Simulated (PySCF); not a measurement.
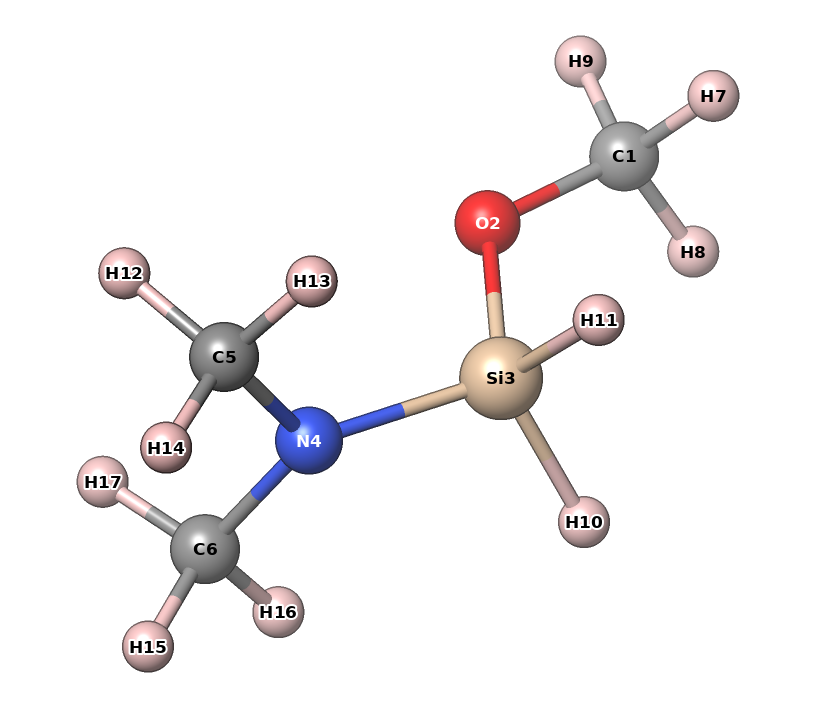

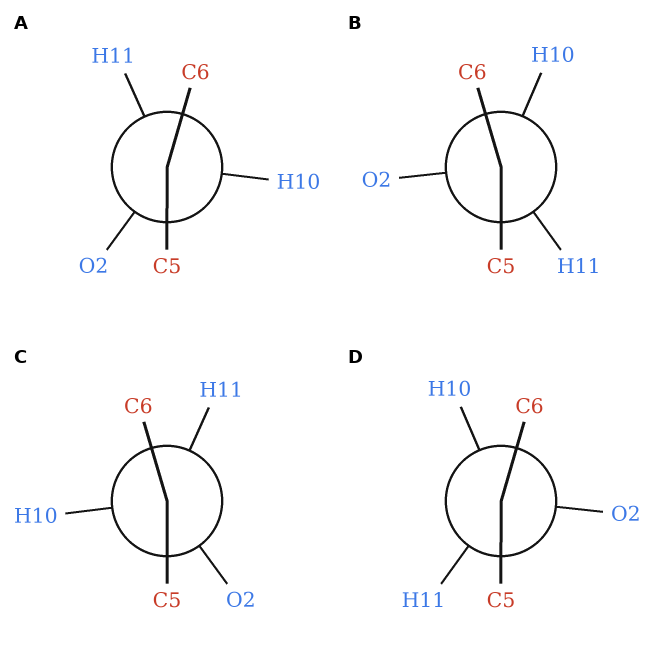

Depth is shown by fading: the farther an atom, the more it takes the colour of the background. Bonds that would overlap in a projection are set slightly apart. Computed geometry: PBE0-D3(BJ)/def2-SVP optimisation. No frequency run is at hand to confirm it as a minimum.

> Which Newman projection shows the view along N4–Si3, with N4 in front?

D. The torsion angle C5–N4–Si3–O2 is −84°, about perpendicular.

Timing: the PBE0-D3(BJ)/def2-SVP geometry optimisation behind this (17 atoms in its input) needed 3.8 min (wall time) on one thread (processor not recorded).
